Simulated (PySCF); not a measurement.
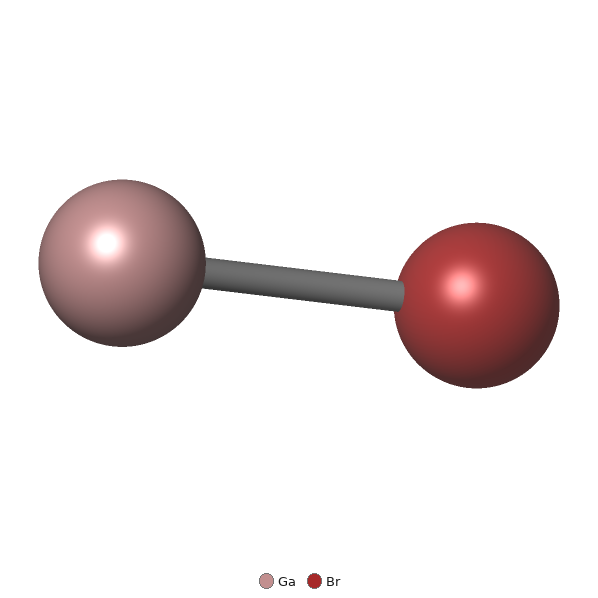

The geometry was computed by an optimisation with GFN2-xTB. No frequency run is at hand to confirm it as a minimum. Method: PBE0/pcSseg-1, gas phase (PySCF 2.14.0).

Estimate the LUMO energy (Kohn–Sham orbital).

Answer. −1.83 eV.

Estimate the dipole moment.

Answer. 2.58 D.

Give the HOMO energy (Kohn–Sham orbital) at this level.

Answer. −7.38 eV.

The geometry is semi-empirical. Around Br, Ga such bond lengths and angles can be off by a tenth of an ångström or more and by several degrees, and values that hang on the shape move with them.

Timing: the PBE0/pcSseg-1 NMR shielding run behind this (2 atoms in its input) needed 6.1 s on one thread (processor not recorded).
